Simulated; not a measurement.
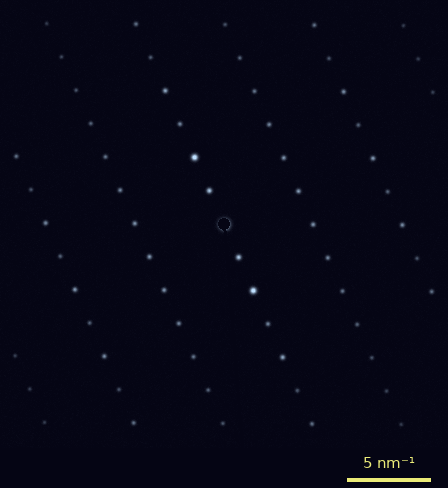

Computed electron diffraction pattern, 200 kV, single scattering only, B = 0.5 Å².

Phase: CmSi₃, space group Pm-3m (No. 221), a = 4.56 Å. Structure: the input geometry of an electronic-structure calculation (not necessarily at equilibrium); the starting structure was generated, so it need not be a known form of this composition.

Q: Measure the pattern against the scale bar and name the zone.

A: The spots form a rectangular net whose two shortest vectors correspond to d = 4.56 Å and 2.04 Å, 90.0° apart. They index as 0 0 1 and 1 -2 0, so the zone axis is [210] (or an equivalent direction of <210>).

Q: List the strongest reflections.

A: Strongest reflections with d > 0.80 Å, one of each family (|F|² from tabulated Gaussian fits of the electron scattering factors, times a small damping for the curvature of the Ewald sphere):

```csv
hkl,d (Å),I (strongest = 100)
0 0 2,2.279,100
0 0 1,4.557,33
0 0 4,1.139,18
1 -2 0,2.038,13
2 -4 0,1.019,13
1 -2 1,1.861,11
```

The PBEsol single point behind this (4 atoms in its input) took 1.8 s (wall time) on 4 threads of Arm Neoverse V1, with a peak memory of 0.41 GiB. The host was shared, so the time is rough. The program was a development build.
